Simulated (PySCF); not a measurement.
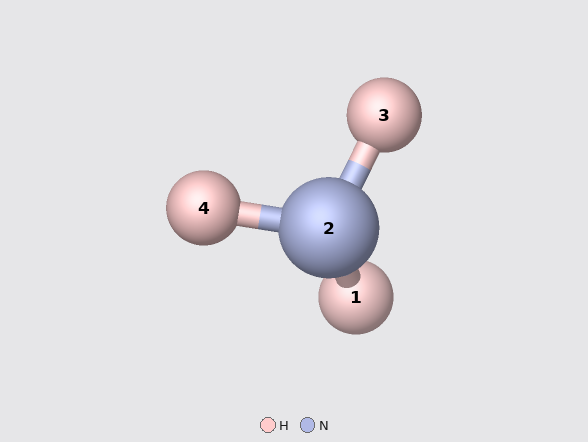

The atoms are numbered. Computed geometry: PBE0-D4/def2-TZVP optimisation. No frequency run is at hand to confirm it as a minimum.

List the bonds and their lengths.

| bond | length (Å) |
| --- | --- |
| H1–N2 | 1.013 |
| N2–H3 | 1.013 |
| N2–H4 | 1.013 |

Cost: the PBE0-D4/def2-TZVP relaxation behind this (4 atoms in its input) took 2.7 s (wall time) on 4 threads of AMD EPYC 7B13. The host was shared, so the time is rough.
